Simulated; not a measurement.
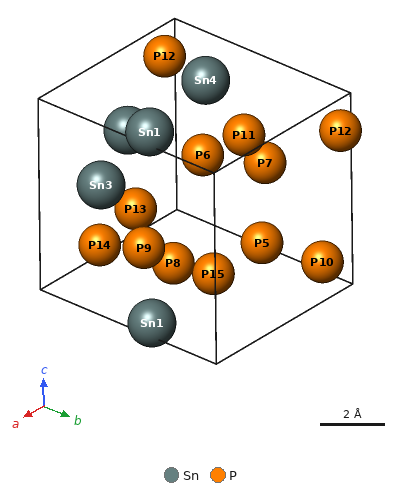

Figure 1. The structure as given in the input (spheres-only view of the cell of the calculation, seen at an oblique angle; atoms are numbered from 1 in the order of the input).

## Single-point calculation, with input and output: Sn4P11

- system: Sn4P11 (disordered cell, 15 atoms in the cell)
- method: DFT PBE, scalar-relativistic, plane waves, PAW, no spin polarisation

It belongs to a series of runs on one base structure; here: last frame at 3000 K on a finer mesh. Figures and captions count atoms from 1; the log counts them from 0 in places.

Input
```yaml
crystal:
  lattice:
    - [6.910954, -0.147709, 0.055919]
    - [-0.147709, 6.82793, -0.276122]
    - [0.055919, -0.276122, 6.817321]
  atoms:
    - { symbol: Sn, position: [0.9376074433, 0.5859812468, 0.0279014718] }
    - { symbol: Sn, position: [0.4033583598, 0.0422630907, 0.6011674843] }
    - { symbol: Sn, position: [0.8052072556, 0.2008782675, 0.5448649224] }
    - { symbol: Sn, position: [0.2249749126, 0.350168679, 0.9069119001] }
    - { symbol: P, position: [0.3351213137, 0.7472431283, 0.2573838177] }
    - { symbol: P, position: [0.4835547008, 0.5311566559, 0.6953307958] }
    - { symbol: P, position: [0.1694617232, 0.6401384637, 0.5654100679] }
    - { symbol: P, position: [0.6189267633, 0.4624506813, 0.1588206448] }
    - { symbol: P, position: [0.9232466578, 0.5335366191, 0.3959520015] }
    - { symbol: P, position: [0.1197600236, 0.9222173641, 0.1353240587] }
    - { symbol: P, position: [0.5143058713, 0.7922923637, 0.914822197] }
    - { symbol: P, position: [0.0969956806, 0.0166692821, 0.8497364878] }
    - { symbol: P, position: [0.4102930852, 0.0871583321, 0.2101512526] }
    - { symbol: P, position: [0.7618006343, 0.1552521857, 0.1946727786] }
    - { symbol: P, position: [0.7739361589, 0.8120800132, 0.3049152961] }
basis:
  ecutwfc: 420
kpoints:
  mp_grid: { grid: [4, 4, 4] }
hamiltonian:
  xc: pbe
scf:
  occupations: { method: fermi_dirac, width: 0.2585 }
output:
  forces: true
  stress: true
  eigenvalues: true
  populations: true
  write_density: true
  write_potential: true
  elf: true
  volumetric_format: npy
```

Run on 2 threads of Arm Neoverse V1, 24 GiB of memory available, shared host.

Launched with:
```bash
dft run input.yaml --threads 2 --pin off --max-ram 5120MiB --backend cpu --events-out ev --progress --plain --runs-dir out
```

The program's output
```
band count auto-derived: 76 (N_el = 111.0; filled up to band 56; 71 by the electrons, moments and atoms)
Engine: dft, aarch64-unknown-linux-gnu
Pseudopotentials: kind: paw
Pseudopotential: Sn, paw, valence charge 14, recommended cutoff 420 eV (normal), Sn.paw
Pseudopotential: P, paw, valence charge 5, recommended cutoff 420 eV (normal), P.paw
Functional definition: PBE
  parameter kappa = 0.804
  parameter beta = 0.06672455060314922
  exchange = pbe_x(kappa = kappa, mu = beta*pi^2/3)
  correlation = pbe_c(beta = beta)
Crystal: 15 atoms, lattice volume = 321.000 Å³
Basis set: ecut = 420 eV, 6279 PW (Γ), exchange–correlation on 96×96×96 points (8 copies of the dense FFT grid, shifted against one another)
Bands: 76, of which v1, the nominal top of the filled ones, is band 56 counted from 1 (55 counted from 0)
Symmetry: 1 space group operations
Space group: P1 (ITA 1), of the structure as read, at distance tolerance 6.8e-5 Å
k-points: 36 of 64 (time reversal used)
Non-local potential: Sn, projectors of the file, l = 0: 2, l = 1: 2, l = 2: 2, l = 3: 2
Non-local potential: P, projectors of the file, l = 0: 2, l = 1: 2, l = 2: 2
PAW form: soft (Blöchl's): semilocal exchange-correlation on the pseudo side does not see the compensation charge
PAW one-centre angular grid: Sn, 590 points (default); XC on 64 Gauss nodes
PAW one-centre angular grid: P, 110 points (default); XC on 64 Gauss nodes
Initial density: superposition of atomic densities (neutral atoms: chi_scale 0, normalization atom), corrected by the library's trained network
Initial wavefunctions: pseudopotential atomic-orbital guess
Functional: x = pbe(κ = 0.804, μ = 0.2195149727645171), c = pbe(β = 0.06672455060314922)
SCF iter   1: F=—  HF=-32401.626383 eV  |F-HF|=—  |Δ(HF+E_count)|=         —  Δρ=3.31e-3  dr2=6.04e-2  ethr=1.77e-3  ⟨swp⟩=8.7  Hψ=13778  notcnv=0
preconditioner: auto → Kerker (q_TF=auto, 2.286 Å⁻¹)  [metal: Δε(μ)=0.029 eV  Ē_g=8.539 eV  σ=0.259 eV  W_gap=0.03  n_scr=70 (ndim 8)  ℏωp=17.5 eV  f_vac=0.005  D(μ)=7.26/eV (n_scr^D=38)]
SCF iter   2: F=—  HF=-32401.624164 eV  |F-HF|=—  |Δ(HF+E_count)|=   2.22e-3  Δρ=1.84e-3  dr2=1.77e-2  ethr=5.45e-5  ⟨swp⟩=2.1  Hψ=3799  notcnv=0
SCF iter   3: F=—  HF=-32401.622990 eV  |F-HF|=—  |Δ(HF+E_count)|=   1.17e-3  Δρ=4.78e-4  dr2=1.64e-3  ethr=1.60e-5  ⟨swp⟩=3.0  Hψ=4495  notcnv=0
SCF iter   4: F=—  HF=-32401.622906 eV  |F-HF|=—  |Δ(HF+E_count)|=   8.47e-5  Δρ=1.95e-4  dr2=3.31e-4  ethr=1.48e-6  ⟨swp⟩=2.5  Hψ=4093  notcnv=0
SCF iter   5: F=—  HF=-32401.622912 eV  |F-HF|=—  |Δ(HF+E_count)|=   5.88e-6  Δρ=7.29e-5  dr2=4.29e-5  ethr=2.99e-7  ⟨swp⟩=2.5  Hψ=3741  notcnv=0
SCF iter   6: F=—  HF=-32401.622939 eV  |F-HF|=—  |Δ(HF+E_count)|=   2.76e-5  Δρ=3.23e-5  dr2=1.03e-5  ethr=3.86e-8  ⟨swp⟩=2.9  Hψ=5074  notcnv=0
SCF iter   7: F=—  HF=-32401.622942 eV  |F-HF|=—  |Δ(HF+E_count)|=   2.46e-6  Δρ=1.16e-5  dr2=1.35e-6  ethr=9.29e-9  ⟨swp⟩=2.0  Hψ=3503  notcnv=0
SCF iter   8: F=—  HF=-32401.622942 eV  |F-HF|=—  |Δ(HF+E_count)|=   3.01e-7  Δρ=4.66e-6  dr2=2.39e-7  ethr=1.22e-9  ⟨swp⟩=2.8  Hψ=5298  notcnv=0
SCF iter   9: F=-32401.622942 eV  HF=-32401.622942 eV  |F-HF|=1.06e-8  |Δ(HF+E_count)|=   4.16e-8  Δρ=1.76e-6  dr2=3.20e-8  ethr=9.01e-11  ⟨swp⟩=16.1  Hψ=22971  notcnv=0
SCF 1 converged in 9 iterations: F = -32401.622942 eV  dr2 = 3.20e-8
  greatest PAW one-centre occupation: 0.992 electrons in one spin orbital (limit 2), on the Sn atom at site 1 (counted from 0), in its partial waves of l = 2
```

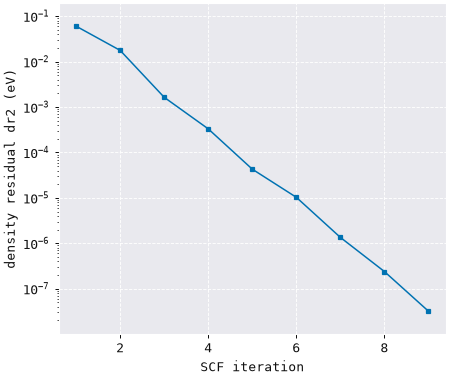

Figure 2. Convergence of the self-consistent field: density residual dr2 against the SCF iteration. The residual falls at every step.

```
SCF converged after 9 iterations
Free energy (F): -32401.622942 eV
Harris-Foulkes:  -32401.622942 eV  (|F-HF|=1.06e-8)
Internal energy: -32400.021003 eV  (E = F + TS)
E sigma→0 (E₀):  -32400.821973 eV
Entropy (-TS):   -1.601939 eV (-106.796 meV/atom)
Fermi energy:    8.338755 eV
--- Per-component energies (eV) ---
  E_band       = -356.193147
  E_kinetic    = 1519.779912
  E_local      = -5534.529594  (includes V_loc(G=0)·N_el)
  E_nonlocal   = 244.903409
  E_hartree    = 2983.449431
  E_xc         = -2204.133415
  E_vxc        = -1049.724359  (∫ρ·V_xc dr)
  E_paw        = -22807.836090  (= ΣΔE_a)
  E_vpaw       = -1503.525301  (= ΣTr[D̂ρ^β])
  E_aug_tail   = 0.000035  (compensation charges beyond the density's cutoff)
  E_ewald      = -6601.654691
  E_smearing   = -1.601939  (= −TS)
  E_closure    = 0.000000  (closes the sum)
  Σ components = -32401.622942   (vs F -32401.622942, Δ=0.00e0)
--- Forces (eV/Å), atoms counted from 1 ---
  atom   1  Sn    -0.58137602     0.38711850    -1.70751914
  atom   2  Sn     0.16035159    -0.63854811     0.26246822
  atom   3  Sn     0.66457099     0.05822991     2.19713321
  atom   4  Sn     1.76735343     0.68246968     0.57381658
  atom   5  P      1.13415084    -0.59071992    -0.18008021
  atom   6  P     -0.69167248     0.60332460     0.03261840
  atom   7  P      1.29836021     0.55981171     0.19375104
  atom   8  P     -0.77395078    -0.72319077     0.11823772
  atom   9  P     -0.04842977     0.17586504     0.54878991
  atom  10  P     -0.86874814     0.67792856     1.22560561
  atom  11  P      0.21410739    -0.59714367    -0.59603928
  atom  12  P     -1.21403326    -1.01155389    -1.76056349
  atom  13  P      0.41406580     0.46683277     0.22609479
  atom  14  P     -1.31950155    -0.09955984    -1.86778941
  atom  15  P     -0.15523253     0.04914848     0.73347901
  max |Σ_I F_I| component: 1.57e-5 eV/Å
--- Stress (GPa, compression-positive) ---
        5.336658       0.293489       0.331671
        0.293489       5.896981       1.952620
        0.331671       1.952620       6.153966
  P = ⅓ Tr σ = 5.7959 GPa (57.959 kbar)
--- Band table (eV; the first three rows and the last of 36) ---
  k-point 0: bands = ["-13.6847", "-13.5260", "-13.5018", "-13.4325", "-13.4123", "-13.3821", "-13.3664", "-13.3470", "-13.3301", "-13.3279", "-13.3125", "-13.2891", "-13.2787", "-13.2702", "-13.1804", "-13.1492", "-13.1286", "-13.0996", "-13.0774", "-13.0688", "-6.6957", "-5.1110", "-4.1121", "-3.8095", "-3.6327", "-2.8221", "-2.0442", "-1.2131", "-0.9845", "-0.6306", "-0.1683", "0.3564", "1.0107", "1.8454", "2.1445", "2.4441", "2.7976", "3.1426", "3.3732", "3.8890", "4.1357", "4.5344", "5.0574", "5.2109", "5.4507", "5.6771", "6.3185", "6.3816", "6.5434", "7.0553", "7.1752", "7.4676", "7.6620", "7.8161", "8.1330", "8.5659", "8.7142", "9.0649", "9.3059", "9.4462", "9.8591", "9.9541", "10.0988", "10.4620", "10.6659", "10.6804", "11.2175", "11.5035", "11.8273", "11.9844", "12.2342", "12.3969", "12.8016", "12.9511", "12.9932", "13.4532"]
  k-point 1: bands = ["-13.6847", "-13.5260", "-13.5017", "-13.4325", "-13.4123", "-13.3820", "-13.3661", "-13.3471", "-13.3296", "-13.3278", "-13.3129", "-13.2892", "-13.2787", "-13.2702", "-13.1805", "-13.1491", "-13.1286", "-13.0997", "-13.0774", "-13.0689", "-6.6438", "-5.1497", "-4.3048", "-3.8100", "-3.6072", "-2.5979", "-2.0637", "-1.1806", "-1.0372", "-0.7520", "-0.1622", "0.4273", "0.8513", "1.6912", "2.1927", "2.4414", "3.0158", "3.2709", "3.5367", "4.1749", "4.2713", "4.6112", "4.9651", "5.3446", "5.5448", "5.8124", "6.1268", "6.3446", "6.5311", "6.8032", "7.0156", "7.2882", "7.6603", "7.8753", "7.9622", "8.3351", "8.6197", "8.9189", "9.1352", "9.3767", "9.6547", "9.8819", "9.9987", "10.2305", "10.6116", "10.9269", "11.1446", "11.4117", "11.6862", "12.0815", "12.4000", "12.5963", "12.8008", "13.0399", "13.2087", "13.4374"]
  k-point 2: bands = ["-13.6847", "-13.5260", "-13.5017", "-13.4325", "-13.4124", "-13.3819", "-13.3657", "-13.3471", "-13.3292", "-13.3277", "-13.3133", "-13.2893", "-13.2788", "-13.2703", "-13.1805", "-13.1490", "-13.1286", "-13.0997", "-13.0773", "-13.0690", "-6.5849", "-5.2100", "-4.4413", "-3.8170", "-3.5513", "-2.4718", "-2.0805", "-1.1952", "-1.0700", "-0.7061", "-0.2213", "0.4586", "0.6993", "1.5145", "2.2043", "2.7477", "2.9236", "3.5814", "3.7140", "4.1639", "4.4605", "4.6795", "5.1379", "5.5051", "5.7026", "5.7833", "5.9018", "6.1257", "6.5356", "6.8263", "6.9657", "7.2850", "7.4032", "7.7240", "7.8762", "8.1207", "8.3576", "8.7764", "8.8799", "9.2447", "9.5894", "9.7018", "10.0776", "10.2018", "10.7294", "10.9538", "11.1197", "11.3604", "11.7793", "11.9729", "12.2682", "12.6316", "12.8813", "13.2237", "13.2575", "13.4177"]
  k-point 35: bands = ["-13.6844", "-13.5267", "-13.5020", "-13.4325", "-13.4124", "-13.3809", "-13.3666", "-13.3463", "-13.3310", "-13.3274", "-13.3126", "-13.2892", "-13.2797", "-13.2695", "-13.1812", "-13.1494", "-13.1274", "-13.0996", "-13.0764", "-13.0693", "-6.2697", "-5.2762", "-4.6419", "-4.1731", "-3.8684", "-3.0720", "-1.7384", "-1.2762", "-0.4051", "-0.0184", "0.3916", "0.5413", "1.0345", "1.9746", "2.1641", "2.3861", "2.8687", "3.4675", "3.8516", "3.9951", "4.0707", "4.3529", "4.5880", "5.0878", "5.2818", "5.4132", "5.6503", "6.0025", "6.2323", "6.6562", "6.8608", "7.2629", "7.6484", "7.7939", "7.9958", "8.4408", "8.5632", "8.7003", "9.1339", "9.4474", "9.5626", "9.9204", "10.3480", "10.4069", "10.5880", "10.9389", "11.2186", "11.6193", "11.8462", "11.8658", "12.1270", "12.4785", "12.6314", "12.8155", "13.1366", "13.3225"]
--- Löwdin populations: 15 sites ---
  site symbol       q [e]
     0     Sn     13.6701
     1     Sn     13.7185
     2     Sn     13.7748
     3     Sn     13.7171
     4      P      4.8816
     5      P      4.9967
     6      P      5.0206
     7      P      5.0405
     8      P      4.9735
     9      P      4.8449
    10      P      5.1094
    11      P      5.0734
    12      P      4.9863
    13      P      5.0086
    14      P      5.0076
  spilling = 0.010598 (of n_electrons = 111.000000)
```

File populations.tsv
```
# site	symbol	l	j	q
# orbitals = lowdin
# n_electrons = 111.000000
# spilling = 0.010598
0	Sn	0_5S	-	1.469386
0	Sn	1_5P	-	2.212742
0	Sn	2_4D	-	9.988004
1	Sn	0_5S	-	1.628576
1	Sn	1_5P	-	2.096262
1	Sn	2_4D	-	9.993682
2	Sn	0_5S	-	1.641077
2	Sn	1_5P	-	2.142205
2	Sn	2_4D	-	9.991498
3	Sn	0_5S	-	1.468498
3	Sn	1_5P	-	2.259879
3	Sn	2_4D	-	9.988697
4	P	0_3S	-	1.723796
4	P	1_3P	-	3.157822
5	P	0_3S	-	1.719313
5	P	1_3P	-	3.277387
6	P	0_3S	-	1.683273
6	P	1_3P	-	3.337292
7	P	0_3S	-	1.766224
7	P	1_3P	-	3.274262
8	P	0_3S	-	1.571768
8	P	1_3P	-	3.401762
9	P	0_3S	-	1.527037
9	P	1_3P	-	3.317878
10	P	0_3S	-	1.779821
10	P	1_3P	-	3.329604
11	P	0_3S	-	1.642350
11	P	1_3P	-	3.431058
12	P	0_3S	-	1.708298
12	P	1_3P	-	3.278029
13	P	0_3S	-	1.685994
13	P	1_3P	-	3.322582
14	P	0_3S	-	1.754976
14	P	1_3P	-	3.252578
```

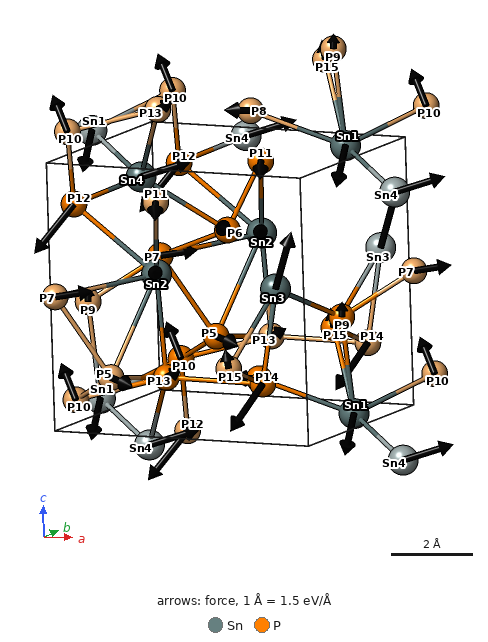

Figure 3. Forces on the atoms as black arrows (ball-and-stick view of the cell of the calculation, seen slightly off an axis; neighbours outside the cell are drawn fainter; atoms are numbered from 1 in the order of the input). The largest act on P12 (2.37 eV/Å); Sn3 (2.30 eV/Å); P14 (2.29 eV/Å); Sn4 (1.98 eV/Å), among others. The geometry is not a stationary point of this energy.

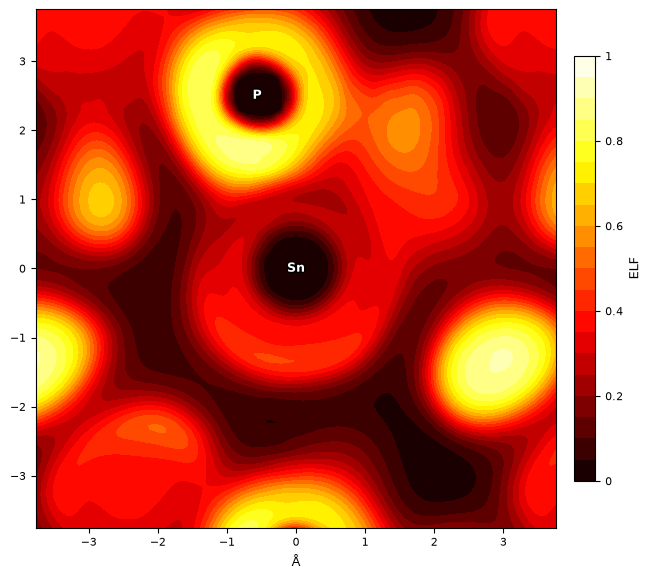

Figure 4. Electron localisation function on the (100) plane of the calculation cell. Atoms in the plane: Sn and P. The plotted fields are those of the smooth pseudo-waves, so they aren't physical inside the PAW spheres.

Summary

| quantity | value |
| --- | --- |
| outcome | converged |
| electrons treated | 111 |
| free energy | −32401.6229 eV |
| Fermi energy | 8.339 eV |
| gap on the k-point mesh | none (metallic) |
| pressure | 5.80 GPa |
| largest force (length of the vector) | 2.366 eV/Å |
| wall time | 78 s (CPU time 2.6 min) |
| peak memory | 0.94 GiB |
